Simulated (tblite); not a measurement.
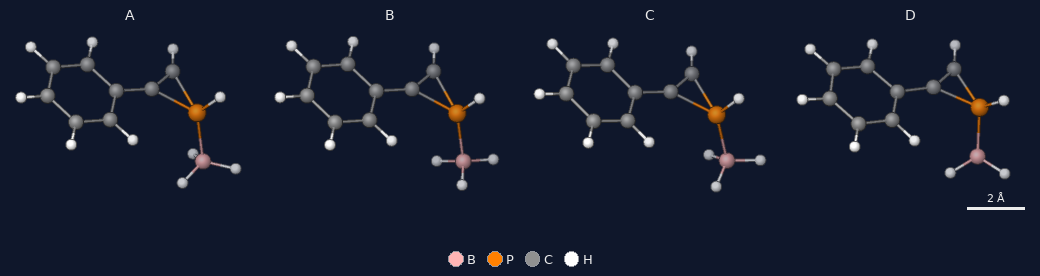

4 geometries from one relaxation of C$_{8}$H$_{10}$BP, in shuffled order. Style: ball-and-stick. Shown at a tilt.

All numbers below come from GFN2-xTB geometry optimisation, gas phase in tblite 0.8.0. 

Q: Order the frames from highest to lowest energy.

A: D, A, C, B. They are steps 0, 58, 70, 140, at +0.515 eV, +0.041 eV, +0.023 eV relative to the last. After 140 geometry steps the energy has fallen by 0.515 eV. The atom that moves furthest after the best rigid fit is an H atom (1.23 Å). By element the largest moves are H 1.23 Å, B 0.28 Å, P 0.24 Å, C 0.15 Å. Near-neighbour distances that change, for instance: C–P 1.760 → 1.814 Å, B–P 1.894 → 1.949 Å, C–C 1.482 → 1.429 Å, C–P 1.786 → 1.819 Å. Among the angles between lasting bonds that change: C–P–H 119.2° → 102.5°, B–P–C 112.2° → 124.8°, P–B–H 112.6° → 101.7°. Groups turn about B–P by about 55°. The run took 1.2 s on 1 thread of AMD EPYC 9R45 96-Core Processor, on a shared host.
